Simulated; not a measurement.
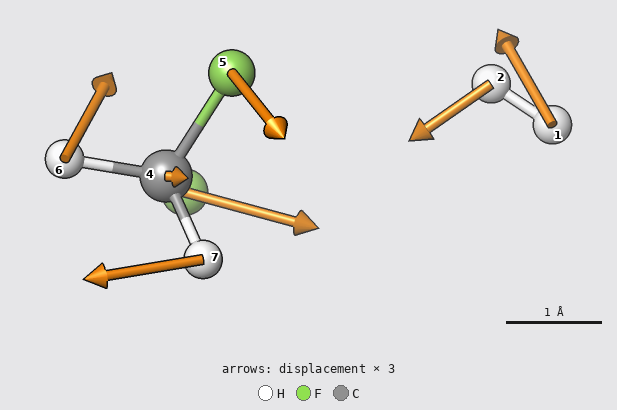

This is a relaxation of CH$_{4}$F$_{2}$ (coarse preliminary run). The starting structure is drawn; orange arrows show the displacements, 3 times their true length. The two geometries are superimposed by the best rigid fit.

The picture is a ball-and-stick view, seen from a free direction.

Level of theory: RKS PBE-D4/def2-SVP. Settings: force threshold 0.03 eV/Å; at most 250 steps.

Describe the change and its energy.

Answer. The largest move after the best rigid fit is that of an F atom, 0.52 Å. By element the largest moves are F 0.52 Å, H 0.49 Å, C 0.09 Å. Among the contacts that change: C–H 1.098 → 1.115 Å, C–F 1.344 → 1.361 Å, H–H 0.780 → 0.769 Å. After 16 geometry steps the energy has fallen by 0.060 eV. Largest force component: 0.77 eV/Å at the start, 0.019 eV/Å at the end. The forces were under the threshold at step 6 (counted from 0), but the run went on from there.

Limits of the set-up: the start holds two separate molecules, 2.9 Å apart at their closest, whose relative position is a soft coordinate.

The run behind this (7 atoms in its input) took 12 s of wall time on 2 threads of Arm Neoverse V1. Launch command: `dft run in.yaml --threads 2 --pin off --events-out ev --progress --plain --max-ram 5222MiB`. The host was shared, and the program was a development build.
